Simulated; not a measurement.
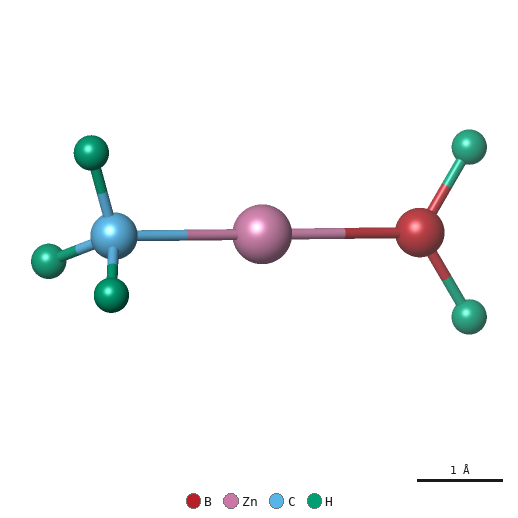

The picture shows a molecular structure as a ball-and-stick model.

The computed structure is the end point of a PBE0-D4/def2-TZVP optimisation. No frequency run is at hand to confirm it as a minimum.

Describe the molecule.

The molecule is CH₅BZn. As SMILES it reads `[BH2][Zn][CH3]`. Among its groups: B–H bond. Coordination: 1 B trigonal planar; 1 Zn linear; 1 C tetrahedral.

The PBE0-D4/def2-TZVP relaxation behind this (8 atoms in its input) took 19 s on 2 threads of Intel Xeon Platinum 8259CL. The host was shared with other jobs. The program was a development build.
